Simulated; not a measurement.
# Molecular dynamics of AlH$_{5}$S (part 1 of 5)

- system: AlH$_{5}$S
- method: RKS B3LYP/def2-mTZVP

It belongs to a series of runs on one base structure; here: dynamics from the highest image of the converged band. Figures and captions count atoms from 1; the log counts them from 0 in places.

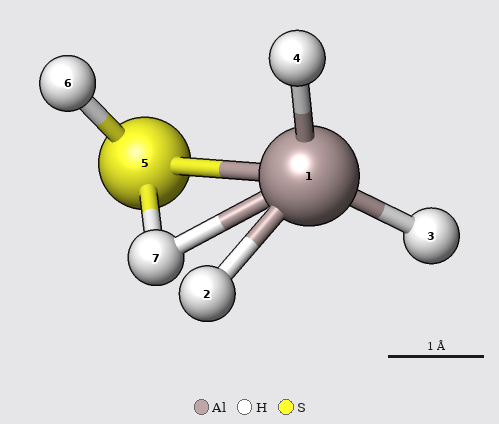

Figure 1. The input geometry (ball-and-stick view, seen at a tilt; atoms are numbered from 1 in the order of the input). Sticks mark near contacts. Bond lengths as drawn: Al–H 1.57 to 1.89 Å, Al–S 2.46 Å and H–S 1.36 to 1.61 Å.

**Input**
```yaml
crystal:
  periodic: [false, false, false]
  atoms:
    - { symbol: Al, position_ang: [0.102744, -0.232356, -0.080991] }
    - { symbol: H, position_ang: [-0.125605, -0.058332, 1.600953] }
    - { symbol: H, position_ang: [1.550453, 0.247392, -0.471314] }
    - { symbol: H, position_ang: [-1.258201, -0.025151, -0.848978] }
    - { symbol: S, position_ang: [0.269692, -2.555941, 0.699323] }
    - { symbol: H, position_ang: [-1.059589, -2.813166, 0.634276] }
    - { symbol: H, position_ang: [0.020105, -1.205447, 1.536232] }
basis:
  gaussian: { orbitals: def2-mTZVP }
hamiltonian:
  xc: b3lyp
md:
  timestep: 0.5
  n_steps: 200
  ensemble: nve
  temperature: 100.0
  initial_velocities: maxwell_boltzmann
  seed: 11887
```

Machine: 1 thread of Arm Neoverse V2, 24 GiB of memory available, shared host.

Launched with:
```bash
dft run input.yaml --threads 1 --pin off --max-ram 2048MiB --backend cpu --events-out ev --progress --plain --runs-dir out
```

**Output**
```
Engine: dft, aarch64-unknown-linux-gnu
Functional definition: B3LYP
  parameter a0 = 0.2
  parameter ax = 0.72
  parameter ac = 0.81
  exchange = (1 - a0 - ax)*slater_x + ax*b88_x + a0*exact_x
  correlation = (1 - ac)*vwn_rpa_c + ac*lyp_c
591 factors; integrals over basis functions are off by at most 7.3e-4 eV
mean field evaluation 1: about -17513.2911 eV, gradient 1.5e1 eV
mean field evaluation 2: about -17513.7647 eV, gradient 9.9e0 eV
mean field evaluation 4: about -17514.0019 eV, gradient 6.4e-1 eV
mean field evaluation 8: about -17514.0286 eV, gradient 1.6e-2 eV
mean field -17514.02856020 eV, -643.6286781525 hartree, gradient 7.0e-5 eV, S^2 0.000000; 0 other end points of the search recorded, 0 dependent functions left out
the calculation of the forces begins
reference -17514.02880944 eV, -643.6286873119 hartree; 17, 17 occupied and 42, 42 virtual orbitals, 591 factors
md step     0: t =     0.00 fs  T =   100.0 K  F+E_penalty+E_count = -17514.02856020 eV  E_kin = 0.064630 eV  conserved = -17513.96393020 eV  (23 SCF iters)
these checks for a lower state are left out or cut short: starts, cluster_reference, orbital_swaps, neighbouring_geometries, increment
591 factors; integrals over basis functions are off by at most 7.4e-4 eV
mean field evaluation 16: about -17514.0273 eV, gradient 2.9e-1 eV
mean field -17514.02768028 eV, -643.6286458161 hartree, gradient 1.2e-5 eV, S^2 0.000000; 0 other end points of the search recorded, 0 dependent functions left out
the calculation of the forces begins
reference -17514.02792961 eV, -643.6286549785 hartree; 17, 17 occupied and 42, 42 virtual orbitals, 591 factors
md step     1: t =     0.50 fs  T =    98.6 K  F+E_penalty+E_count = -17514.02768028 eV  E_kin = 0.063756 eV  conserved = -17513.96392412 eV  (22 SCF iters)
[... from here on the SCF iterations and repeated set-up lines of each step are left out, up to the last step ...]
md step     2: t =     1.00 fs  T =    95.0 K  F+E_penalty+E_count = -17514.02527608 eV  E_kin = 0.061370 eV  conserved = -17513.96390568 eV  (22 SCF iters)
md step     3: t =     1.50 fs  T =    89.4 K  F+E_penalty+E_count = -17514.02164939 eV  E_kin = 0.057771 eV  conserved = -17513.96387826 eV  (22 SCF iters)
md step     4: t =     2.00 fs  T =    82.6 K  F+E_penalty+E_count = -17514.01724511 eV  E_kin = 0.053399 eV  conserved = -17513.96384613 eV  (22 SCF iters)
md step     5: t =     2.50 fs  T =    75.5 K  F+E_penalty+E_count = -17514.01258261 eV  E_kin = 0.048769 eV  conserved = -17513.96381375 eV  (22 SCF iters)
md step     6: t =     3.00 fs  T =    68.7 K  F+E_penalty+E_count = -17514.00818412 eV  E_kin = 0.044399 eV  conserved = -17513.96378513 eV  (21 SCF iters)
md step     7: t =     3.50 fs  T =    63.0 K  F+E_penalty+E_count = -17514.00451017 eV  E_kin = 0.040747 eV  conserved = -17513.96376343 eV  (21 SCF iters)
md step     8: t =     4.00 fs  T =    59.0 K  F+E_penalty+E_count = -17514.00190976 eV  E_kin = 0.038159 eV  conserved = -17513.96375042 eV  (21 SCF iters)
md step     9: t =     4.50 fs  T =    57.0 K  F+E_penalty+E_count = -17514.00059219 eV  E_kin = 0.036846 eV  conserved = -17513.96374639 eV  (21 SCF iters)
md step    10: t =     5.00 fs  T =    57.1 K  F+E_penalty+E_count = -17514.00062381 eV  E_kin = 0.036874 eV  conserved = -17513.96375000 eV  (21 SCF iters)
md step    11: t =     5.50 fs  T =    59.1 K  F+E_penalty+E_count = -17514.00195097 eV  E_kin = 0.038193 eV  conserved = -17513.96375843 eV  (21 SCF iters)
md step    12: t =     6.00 fs  T =    62.9 K  F+E_penalty+E_count = -17514.00444527 eV  E_kin = 0.040677 eV  conserved = -17513.96376805 eV  (21 SCF iters)
md step    13: t =     6.50 fs  T =    68.4 K  F+E_penalty+E_count = -17514.00796194 eV  E_kin = 0.044187 eV  conserved = -17513.96377526 eV  (21 SCF iters)
md step    14: t =     7.00 fs  T =    75.2 K  F+E_penalty+E_count = -17514.01239672 eV  E_kin = 0.048619 eV  conserved = -17513.96377753 eV  (21 SCF iters)
md step    15: t =     7.50 fs  T =    83.5 K  F+E_penalty+E_count = -17514.01772504 eV  E_kin = 0.053951 eV  conserved = -17513.96377449 eV  (21 SCF iters)
md step    16: t =     8.00 fs  T =    93.2 K  F+E_penalty+E_count = -17514.02400837 eV  E_kin = 0.060240 eV  conserved = -17513.96376828 eV  (27 SCF iters)
md step    17: t =     8.50 fs  T =   104.6 K  F+E_penalty+E_count = -17514.03136212 eV  E_kin = 0.067599 eV  conserved = -17513.96376336 eV  (27 SCF iters)
md step    18: t =     9.00 fs  T =   117.8 K  F+E_penalty+E_count = -17514.03989038 eV  E_kin = 0.076125 eV  conserved = -17513.96376502 eV  (27 SCF iters)
md step    19: t =     9.50 fs  T =   132.8 K  F+E_penalty+E_count = -17514.04960677 eV  E_kin = 0.085829 eV  conserved = -17513.96377796 eV  (27 SCF iters)
md step    20: t =    10.00 fs  T =   149.4 K  F+E_penalty+E_count = -17514.06036618 eV  E_kin = 0.096562 eV  conserved = -17513.96380467 eV  (24 SCF iters)
md step    21: t =    10.50 fs  T =   167.1 K  F+E_penalty+E_count = -17514.07183159 eV  E_kin = 0.107987 eV  conserved = -17513.96384434 eV  (27 SCF iters)
md step    22: t =    11.00 fs  T =   185.1 K  F+E_penalty+E_count = -17514.08349127 eV  E_kin = 0.119599 eV  conserved = -17513.96389259 eV  (27 SCF iters)
md step    23: t =    11.50 fs  T =   202.4 K  F+E_penalty+E_count = -17514.09472999 eV  E_kin = 0.130788 eV  conserved = -17513.96394189 eV  (27 SCF iters)
md step    24: t =    12.00 fs  T =   218.1 K  F+E_penalty+E_count = -17514.10494774 eV  E_kin = 0.140966 eV  conserved = -17513.96398202 eV  (27 SCF iters)
md step    25: t =    12.50 fs  T =   231.6 K  F+E_penalty+E_count = -17514.11371502 eV  E_kin = 0.149714 eV  conserved = -17513.96400098 eV  (27 SCF iters)
md step    26: t =    13.00 fs  T =   242.9 K  F+E_penalty+E_count = -17514.12094715 eV  E_kin = 0.156960 eV  conserved = -17513.96398746 eV  (27 SCF iters)
md step    27: t =    13.50 fs  T =   252.4 K  F+E_penalty+E_count = -17514.12706284 eV  E_kin = 0.163129 eV  conserved = -17513.96393386 eV  (27 SCF iters)
md step    28: t =    14.00 fs  T =   261.8 K  F+E_penalty+E_count = -17514.13307405 eV  E_kin = 0.169232 eV  conserved = -17513.96384225 eV  (27 SCF iters)
md step    29: t =    14.50 fs  T =   273.6 K  F+E_penalty+E_count = -17514.14052830 eV  E_kin = 0.176799 eV  conserved = -17513.96372892 eV  (27 SCF iters)
md step    30: t =    15.00 fs  T =   290.3 K  F+E_penalty+E_count = -17514.15124070 eV  E_kin = 0.187616 eV  conserved = -17513.96362481 eV  (27 SCF iters)
md step    31: t =    15.50 fs  T =   314.5 K  F+E_penalty+E_count = -17514.16681864 eV  E_kin = 0.203251 eV  conserved = -17513.96356805 eV  (27 SCF iters)
md step    32: t =    16.00 fs  T =   347.4 K  F+E_penalty+E_count = -17514.18809681 eV  E_kin = 0.224508 eV  conserved = -17513.96358925 eV  (27 SCF iters)
md step    33: t =    16.50 fs  T =   388.4 K  F+E_penalty+E_count = -17514.21469898 eV  E_kin = 0.251003 eV  conserved = -17513.96369630 eV  (27 SCF iters)
md step    34: t =    17.00 fs  T =   434.9 K  F+E_penalty+E_count = -17514.24494501 eV  E_kin = 0.281077 eV  conserved = -17513.96386798 eV  (27 SCF iters)
md step    35: t =    17.50 fs  T =   482.9 K  F+E_penalty+E_count = -17514.27619102 eV  E_kin = 0.312130 eV  conserved = -17513.96406092 eV  (27 SCF iters)
md step    36: t =    18.00 fs  T =   528.0 K  F+E_penalty+E_count = -17514.30549593 eV  E_kin = 0.341270 eV  conserved = -17513.96422626 eV  (27 SCF iters)
md step    37: t =    18.50 fs  T =   566.4 K  F+E_penalty+E_count = -17514.33036877 eV  E_kin = 0.366042 eV  conserved = -17513.96432647 eV  (27 SCF iters)
md step    38: t =    19.00 fs  T =   595.7 K  F+E_penalty+E_count = -17514.34934620 eV  E_kin = 0.385001 eV  conserved = -17513.96434476 eV  (23 SCF iters)
md step    39: t =    19.50 fs  T =   615.8 K  F+E_penalty+E_count = -17514.36225629 eV  E_kin = 0.397971 eV  conserved = -17513.96428535 eV  (27 SCF iters)
md step    40: t =    20.00 fs  T =   628.2 K  F+E_penalty+E_count = -17514.37015626 eV  E_kin = 0.405988 eV  conserved = -17513.96416797 eV  (26 SCF iters)
md step    41: t =    20.50 fs  T =   635.9 K  F+E_penalty+E_count = -17514.37502472 eV  E_kin = 0.411004 eV  conserved = -17513.96402081 eV  (26 SCF iters)
md step    42: t =    21.00 fs  T =   642.8 K  F+E_penalty+E_count = -17514.37931947 eV  E_kin = 0.415446 eV  conserved = -17513.96387328 eV  (26 SCF iters)
md step    43: t =    21.50 fs  T =   652.6 K  F+E_penalty+E_count = -17514.38550533 eV  E_kin = 0.421754 eV  conserved = -17513.96375168 eV  (26 SCF iters)
md step    44: t =    22.00 fs  T =   668.3 K  F+E_penalty+E_count = -17514.39562712 eV  E_kin = 0.431951 eV  conserved = -17513.96367610 eV  (26 SCF iters)
md step    45: t =    22.50 fs  T =   692.1 K  F+E_penalty+E_count = -17514.41098176 eV  E_kin = 0.447324 eV  conserved = -17513.96365811 eV  (26 SCF iters)
md step    46: t =    23.00 fs  T =   724.5 K  F+E_penalty+E_count = -17514.43192508 eV  E_kin = 0.468225 eV  conserved = -17513.96369985 eV  (26 SCF iters)
md step    47: t =    23.50 fs  T =   764.4 K  F+E_penalty+E_count = -17514.45782873 eV  E_kin = 0.494034 eV  conserved = -17513.96379439 eV  (26 SCF iters)
md step    48: t =    24.00 fs  T =   809.6 K  F+E_penalty+E_count = -17514.48718359 eV  E_kin = 0.523257 eV  conserved = -17513.96392694 eV  (26 SCF iters)
md step    49: t =    24.50 fs  T =   856.8 K  F+E_penalty+E_count = -17514.51783193 eV  E_kin = 0.553756 eV  conserved = -17513.96407614 eV  (26 SCF iters)
md step    50: t =    25.00 fs  T =   902.2 K  F+E_penalty+E_count = -17514.54730581 eV  E_kin = 0.583090 eV  conserved = -17513.96421580 eV  (26 SCF iters)
md step    51: t =    25.50 fs  T =   942.2 K  F+E_penalty+E_count = -17514.57323954 eV  E_kin = 0.608921 eV  conserved = -17513.96431863 eV  (26 SCF iters)
md step    52: t =    26.00 fs  T =   973.9 K  F+E_penalty+E_count = -17514.59380010 eV  E_kin = 0.629439 eV  conserved = -17513.96436094 eV  (26 SCF iters)
md step    53: t =    26.50 fs  T =   996.0 K  F+E_penalty+E_count = -17514.60805661 eV  E_kin = 0.643727 eV  conserved = -17513.96432994 eV  (26 SCF iters)
md step    54: t =    27.00 fs  T =  1008.8 K  F+E_penalty+E_count = -17514.61618626 eV  E_kin = 0.651956 eV  conserved = -17513.96423019 eV  (26 SCF iters)
md step    55: t =    27.50 fs  T =  1014.0 K  F+E_penalty+E_count = -17514.61941429 eV  E_kin = 0.655326 eV  conserved = -17513.96408836 eV  (26 SCF iters)
md step    56: t =    28.00 fs  T =  1014.5 K  F+E_penalty+E_count = -17514.61962984 eV  E_kin = 0.655681 eV  conserved = -17513.96394857 eV  (24 SCF iters)
md step    57: t =    28.50 fs  T =  1013.3 K  F+E_penalty+E_count = -17514.61874922 eV  E_kin = 0.654892 eV  conserved = -17513.96385767 eV  (26 SCF iters)
md step    58: t =    29.00 fs  T =  1012.2 K  F+E_penalty+E_count = -17514.61804257 eV  E_kin = 0.654197 eV  conserved = -17513.96384546 eV  (26 SCF iters)
md step    59: t =    29.50 fs  T =  1011.6 K  F+E_penalty+E_count = -17514.61770533 eV  E_kin = 0.653794 eV  conserved = -17513.96391132 eV  (25 SCF iters)
md step    60: t =    30.00 fs  T =  1010.1 K  F+E_penalty+E_count = -17514.61686624 eV  E_kin = 0.652841 eV  conserved = -17513.96402521 eV  (26 SCF iters)
md step    61: t =    30.50 fs  T =  1005.5 K  F+E_penalty+E_count = -17514.61401881 eV  E_kin = 0.649877 eV  conserved = -17513.96414199 eV  (26 SCF iters)
md step    62: t =    31.00 fs  T =   995.6 K  F+E_penalty+E_count = -17514.60766953 eV  E_kin = 0.643449 eV  conserved = -17513.96422088 eV  (26 SCF iters)
md step    63: t =    31.50 fs  T =   978.9 K  F+E_penalty+E_count = -17514.59692416 eV  E_kin = 0.632685 eV  conserved = -17513.96423935 eV  (26 SCF iters)
md step    64: t =    32.00 fs  T =   955.6 K  F+E_penalty+E_count = -17514.58181123 eV  E_kin = 0.617615 eV  conserved = -17513.96419600 eV  (26 SCF iters)
md step    65: t =    32.50 fs  T =   927.1 K  F+E_penalty+E_count = -17514.56329123 eV  E_kin = 0.599185 eV  conserved = -17513.96410598 eV  (26 SCF iters)
md step    66: t =    33.00 fs  T =   895.9 K  F+E_penalty+E_count = -17514.54301522 eV  E_kin = 0.579022 eV  conserved = -17513.96399368 eV  (26 SCF iters)
md step    67: t =    33.50 fs  T =   865.0 K  F+E_penalty+E_count = -17514.52294755 eV  E_kin = 0.559063 eV  conserved = -17513.96388431 eV  (26 SCF iters)
md step    68: t =    34.00 fs  T =   837.3 K  F+E_penalty+E_count = -17514.50496794 eV  E_kin = 0.541169 eV  conserved = -17513.96379915 eV  (27 SCF iters)
md step    69: t =    34.50 fs  T =   815.1 K  F+E_penalty+E_count = -17514.49053286 eV  E_kin = 0.526780 eV  conserved = -17513.96375267 eV  (27 SCF iters)
md step    70: t =    35.00 fs  T =   799.5 K  F+E_penalty+E_count = -17514.48044515 eV  E_kin = 0.516694 eV  conserved = -17513.96375115 eV  (27 SCF iters)
md step    71: t =    35.50 fs  T =   790.6 K  F+E_penalty+E_count = -17514.47475217 eV  E_kin = 0.510959 eV  conserved = -17513.96379310 eV  (27 SCF iters)
md step    72: t =    36.00 fs  T =   787.4 K  F+E_penalty+E_count = -17514.47276808 eV  E_kin = 0.508897 eV  conserved = -17513.96387076 eV  (28 SCF iters)
md step    73: t =    36.50 fs  T =   787.9 K  F+E_penalty+E_count = -17514.47319860 eV  E_kin = 0.509227 eV  conserved = -17513.96397186 eV  (27 SCF iters)
md step    74: t =    37.00 fs  T =   789.5 K  F+E_penalty+E_count = -17514.47434048 eV  E_kin = 0.510259 eV  conserved = -17513.96408119 eV  (27 SCF iters)
md step    75: t =    37.50 fs  T =   789.3 K  F+E_penalty+E_count = -17514.47433128 eV  E_kin = 0.510150 eV  conserved = -17513.96418150 eV  (24 SCF iters)
md step    76: t =    38.00 fs  T =   784.7 K  F+E_penalty+E_count = -17514.47143391 eV  E_kin = 0.507180 eV  conserved = -17513.96425408 eV  (26 SCF iters)
md step    77: t =    38.50 fs  T =   773.7 K  F+E_penalty+E_count = -17514.46434306 eV  E_kin = 0.500064 eV  conserved = -17513.96427948 eV  (26 SCF iters)
md step    78: t =    39.00 fs  T =   755.5 K  F+E_penalty+E_count = -17514.45249235 eV  E_kin = 0.488250 eV  conserved = -17513.96424187 eV  (26 SCF iters)
md step    79: t =    39.50 fs  T =   730.6 K  F+E_penalty+E_count = -17514.43630261 eV  E_kin = 0.472168 eV  conserved = -17513.96413473 eV  (26 SCF iters)
md step    80: t =    40.00 fs  T =   701.4 K  F+E_penalty+E_count = -17514.41727604 eV  E_kin = 0.453307 eV  conserved = -17513.96396909 eV  (26 SCF iters)
md step    81: t =    40.50 fs  T =   671.6 K  F+E_penalty+E_count = -17514.39781884 eV  E_kin = 0.434041 eV  conserved = -17513.96377827 eV  (26 SCF iters)
md step    82: t =    41.00 fs  T =   645.4 K  F+E_penalty+E_count = -17514.38072764 eV  E_kin = 0.417114 eV  conserved = -17513.96361371 eV  (26 SCF iters)
md step    83: t =    41.50 fs  T =   626.5 K  F+E_penalty+E_count = -17514.36841214 eV  E_kin = 0.404884 eV  conserved = -17513.96352857 eV  (26 SCF iters)
md step    84: t =    42.00 fs  T =   616.7 K  F+E_penalty+E_count = -17514.36210002 eV  E_kin = 0.398545 eV  conserved = -17513.96355471 eV  (26 SCF iters)
md step    85: t =    42.50 fs  T =   615.3 K  F+E_penalty+E_count = -17514.36136275 eV  E_kin = 0.397677 eV  conserved = -17513.96368596 eV  (27 SCF iters)
md step    86: t =    43.00 fs  T =   619.4 K  F+E_penalty+E_count = -17514.36420607 eV  E_kin = 0.400327 eV  conserved = -17513.96387903 eV  (27 SCF iters)
md step    87: t =    43.50 fs  T =   624.5 K  F+E_penalty+E_count = -17514.36771153 eV  E_kin = 0.403639 eV  conserved = -17513.96407251 eV  (27 SCF iters)
md step    88: t =    44.00 fs  T =   626.2 K  F+E_penalty+E_count = -17514.36895508 eV  E_kin = 0.404744 eV  conserved = -17513.96421156 eV  (27 SCF iters)
md step    89: t =    44.50 fs  T =   621.3 K  F+E_penalty+E_count = -17514.36583672 eV  E_kin = 0.401571 eV  conserved = -17513.96426590 eV  (27 SCF iters)
md step    90: t =    45.00 fs  T =   608.6 K  F+E_penalty+E_count = -17514.35755267 eV  E_kin = 0.393319 eV  conserved = -17513.96423358 eV  (27 SCF iters)
md step    91: t =    45.50 fs  T =   588.7 K  F+E_penalty+E_count = -17514.34463853 eV  E_kin = 0.380504 eV  conserved = -17513.96413467 eV  (27 SCF iters)
md step    92: t =    46.00 fs  T =   564.2 K  F+E_penalty+E_count = -17514.32867073 eV  E_kin = 0.364670 eV  conserved = -17513.96400039 eV  (27 SCF iters)
md step    93: t =    46.50 fs  T =   538.3 K  F+E_penalty+E_count = -17514.31178734 eV  E_kin = 0.347924 eV  conserved = -17513.96386292 eV  (22 SCF iters)
md step    94: t =    47.00 fs  T =   514.4 K  F+E_penalty+E_count = -17514.29618294 eV  E_kin = 0.332434 eV  conserved = -17513.96374894 eV  (23 SCF iters)
md step    95: t =    47.50 fs  T =   495.1 K  F+E_penalty+E_count = -17514.28368604 eV  E_kin = 0.320010 eV  conserved = -17513.96367573 eV  (22 SCF iters)
md step    96: t =    48.00 fs  T =   482.5 K  F+E_penalty+E_count = -17514.27547660 eV  E_kin = 0.311825 eV  conserved = -17513.96365128 eV  (21 SCF iters)
md step    97: t =    48.50 fs  T =   477.0 K  F+E_penalty+E_count = -17514.27195207 eV  E_kin = 0.308277 eV  conserved = -17513.96367548 eV  (21 SCF iters)
md step    98: t =    49.00 fs  T =   478.1 K  F+E_penalty+E_count = -17514.27272346 eV  E_kin = 0.308981 eV  conserved = -17513.96374253 eV  (22 SCF iters)
md step    99: t =    49.50 fs  T =   484.1 K  F+E_penalty+E_count = -17514.27670918 eV  E_kin = 0.312867 eV  conserved = -17513.96384248 eV  (22 SCF iters)
md step   100: t =    50.00 fs  T =   492.6 K  F+E_penalty+E_count = -17514.28230148 eV  E_kin = 0.318340 eV  conserved = -17513.96396168 eV  (22 SCF iters)
md step   101: t =    50.50 fs  T =   500.6 K  F+E_penalty+E_count = -17514.28759515 eV  E_kin = 0.323512 eV  conserved = -17513.96408274 eV  (22 SCF iters)
md step   102: t =    51.00 fs  T =   505.2 K  F+E_penalty+E_count = -17514.29067868 eV  E_kin = 0.326495 eV  conserved = -17513.96418362 eV  (22 SCF iters)
md step   103: t =    51.50 fs  T =   504.0 K  F+E_penalty+E_count = -17514.28998646 eV  E_kin = 0.325746 eV  conserved = -17513.96424046 eV  (27 SCF iters)
md step   104: t =    52.00 fs  T =   495.8 K  F+E_penalty+E_count = -17514.28467328 eV  E_kin = 0.320441 eV  conserved = -17513.96423264 eV  (27 SCF iters)
md step   105: t =    52.50 fs  T =   480.8 K  F+E_penalty+E_count = -17514.27492256 eV  E_kin = 0.310770 eV  conserved = -17513.96415218 eV  (27 SCF iters)
md step   106: t =    53.00 fs  T =   461.1 K  F+E_penalty+E_count = -17514.26204808 eV  E_kin = 0.298035 eV  conserved = -17513.96401311 eV  (21 SCF iters)
md step   107: t =    53.50 fs  T =   440.0 K  F+E_penalty+E_count = -17514.24825485 eV  E_kin = 0.284401 eV  conserved = -17513.96385419 eV  (21 SCF iters)
md step   108: t =    54.00 fs  T =   421.3 K  F+E_penalty+E_count = -17514.23602915 eV  E_kin = 0.272300 eV  conserved = -17513.96372898 eV  (21 SCF iters)
md step   109: t =    54.50 fs  T =   407.9 K  F+E_penalty+E_count = -17514.22731828 eV  E_kin = 0.263635 eV  conserved = -17513.96368357 eV  (21 SCF iters)
md step   110: t =    55.00 fs  T =   400.9 K  F+E_penalty+E_count = -17514.22283380 eV  E_kin = 0.259100 eV  conserved = -17513.96373336 eV  (21 SCF iters)
md step   111: t =    55.50 fs  T =   399.1 K  F+E_penalty+E_count = -17514.22181941 eV  E_kin = 0.257965 eV  conserved = -17513.96385409 eV  (21 SCF iters)
```

The B3LYP/def2-mTZVP dynamics run behind this (7 atoms in its input) took 4.7 min of wall time on one thread of Arm Neoverse V2. The machine was shared with other jobs. The program was a development build.
